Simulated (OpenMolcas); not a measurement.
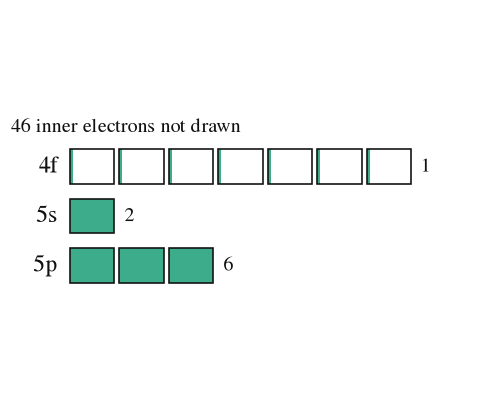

The outer shells of the leading configuration of the lowest level: a box for each of the 2l + 1 orbitals, shaded by the share of the shell that is filled, with the electron count at the right.

**Pr⁴⁺ complex: multiconfigurational calculation**

- system: Pr⁴⁺ with 6 ligands (H2O; octahedron, 2.31 Å), with no charges around it.
- method: state-averaged SS-CASPT2, IPEA shift 0.25, imaginary shift 0.1 hartree, closed shells 5s 5p of the metal and the valence shells of the ligands correlated, active space 1 electron in the shell 4f, basis ANO-RCC-VDZP on the metal and ANO-RCC-VDZP on the ligands, DKH2 scalar Hamiltonian, spin-orbit coupling by RASSI with atomic mean-field integrals (OpenMolcas)

Input file:
```
&GATEWAY
Coord
19

Pr 0.0 0.0 0.0
O 2.310000 0.000000 0.000000
H 2.886978 0.779741 0.000000
H 2.886978 -0.779741 0.000000
O 0.000000 2.310000 0.000000
H 0.000000 2.886978 0.779741
H 0.000000 2.886978 -0.779741
O -2.310000 0.000000 0.000000
H -2.886978 0.779741 0.000000
H -2.886978 -0.779741 0.000000
O 0.000000 -2.310000 0.000000
H 0.000000 -2.886978 0.779741
H 0.000000 -2.886978 -0.779741
O 0.000000 0.000000 2.310000
H 0.779741 0.000000 2.886978
H -0.779741 0.000000 2.886978
O 0.000000 0.000000 -2.310000
H 0.779741 0.000000 -2.886978
H -0.779741 0.000000 -2.886978
Basis=Pr.ANO-RCC-VDZP,H.ANO-RCC-VDZP,O.ANO-RCC-VDZP
Group=XYZ
NoMove
AngMom=0.0 0.0 0.0
AMFI
RICD
&SEWARD
&RASSCF
FileOrb=start.orb
Symmetry=2
Spin=2
nActEl=1 0 0
Inactive=30 27
Ras2=0 7
CIRoot=7 7 1
SDav=7
CIMx=300
Iter=150 100
PrWF=0.3
OrbListing=Nothing
MaxOrb=0
LevShft=1.0
>>> COPY $Project.JobIph JOB001
&RASSI
NrOfJobIphs=1 7
1 2 3 4 5 6 7
IphNames
JOB001
EJob
SpinOrbit
DIPRint=1.0
SOCoupling=1000.0
Subsets=2
Property=9
'ANGMOM' 1 'ANGMOM' 2 'ANGMOM' 3 'MLTPL  1' 1 'MLTPL  1' 2 'MLTPL  1' 3
'AMFI' 1 'AMFI' 2 'AMFI' 3
SOProperty=3
'ANGMOM' 1 'ANGMOM' 2 'ANGMOM' 3
>>> COPY JOB001 $Project.JobIph
&CASPT2
Multistate=7 1 2 3 4 5 6 7
NoMult
Frozen=17 12
IPEA=0.25
Imaginary=0.1
MaxIter=60
WThr=0.0 0.3 0.05
PrWF=0.5
NoMix
```

The file start.orb holds starting orbitals from an earlier step. A driver script formed the levels outside the program, from RASSI's spin-orbit matrix and the CASPT2 energies (for multi-state variants, the effective Hamiltonian), averaged over the components of each term or state. The log and the time are those of the CASPT2 step.

Command:
```bash
OMP_NUM_THREADS=1 MOLCAS_MEM=2457 MOLCAS_PROJECT=a pymolcas a.inp > a.log  # once for each step of the input, in one work folder
```

Output (extracts):
```
--- CASPT2 ---
Orbital specifications:
      -----------------------

      Symmetry species                           1   2
                                                ag  au
      Frozen orbitals                           17  12
      Inactive orbitals                         13  15
      Active orbitals                            0   7
      Secondary orbitals                        78  70
      Deleted orbitals                           0   0
      Number of basis functions                108 104
Type of calculation                        SS-CASPT2
      Fock operator                              state-specific
      IPEA shift                                 0.25
      Real shift                                 0.00
      Imaginary shift                            0.10
      The input orbitals will be transformed to quasi-canonical
Reference energy:       -9684.8196545212
      E2 (Non-variational):      -1.5353861202
      Shift correction:          -0.0013639753
      E2 (Variational):          -1.5367500955
      Total energy:           -9686.3564046168
      Residual norm:              0.0000002131
      Reference weight:           0.70185
      Contributions to the CASPT2 correlation energy
      Active & Virtual Only:         -0.0000000002
      One Inactive Excited:          -0.0272405913
      Two Inactive Excited:          -1.5081455287
Reference energy:       -9684.8173169588
      E2 (Non-variational):      -1.5364639587
      Shift correction:          -0.0013709338
      E2 (Variational):          -1.5378348925
      Total energy:           -9686.3551518513
      Residual norm:              0.0000003962
      Reference weight:           0.70158
      Contributions to the CASPT2 correlation energy
      Active & Virtual Only:         -0.0000000003
      One Inactive Excited:          -0.0289838889
      Two Inactive Excited:          -1.5074800694
::    CASPT2 Root  1     Total energy:  -9686.35640462
::    CASPT2 Root  2     Total energy:  -9686.35515185
::    CASPT2 Root  3     Total energy:  -9686.35515039
::    CASPT2 Root  4     Total energy:  -9686.35515096
::    CASPT2 Root  5     Total energy:  -9686.34703969
::    CASPT2 Root  6     Total energy:  -9686.34723111
::    CASPT2 Root  7     Total energy:  -9686.34709976
```

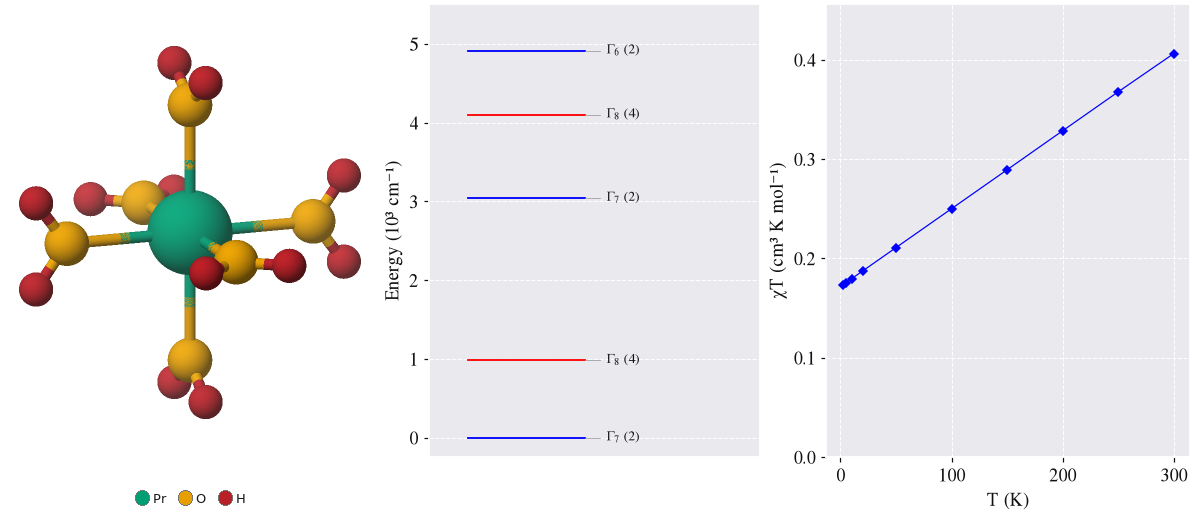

Pr⁴⁺ (4f) with 6 ligands, H₂O, at 2.31 Å (arrangement: octahedron, Th), and its levels and susceptibility. Labels give the representation in O, Td, D4 or D3 as the site allows (double group for half-integer spin) where it could be assigned and, in brackets, the degeneracy; spin-free states, where drawn, share the zero of the spin-orbit levels. Powder susceptibility by Van Vleck's formula. The ground level is Γ₇, a Kramers doublet, 100 % from states of spin multiplicity 2, effective J = 2.53, with |mJ| = 3/2 the largest share (83 %). Its principal g values are 1.35, 1.35 and 1.35, isotropic. The next level lies at 983 cm⁻¹ (Γ₈). The lowest J multiplet spreads over 983 cm⁻¹. χT is 0.173 cm³ K mol⁻¹ at 2 K and 0.406 at 300 K, an effective moment of 1.80 μB.

Key numbers:

```
                                 quantity                                                                 value
                                  outcome                                                             converged
      energy of the lowest spin-free term                                                   −9686.35640 hartree
    energy of the lowest spin-orbit level                                                   −9686.36369 hartree
                CASPT2 correlation energy                                                       −1.5368 hartree
largest spread among components of a term                                                             42.0 cm⁻¹
                  lowest reference weight                                                                 0.702
                                 hardware  1 thread of Arm Neoverse V2, 24 GiB of memory available, shared host
                                wall time                                                                  63 s
                              peak memory                                                               0.6 GiB
```

Remarks:

To bear in mind: covalent bonds, ligand orbitals missing from the active space; distances are set from ionic radii, not optimised.
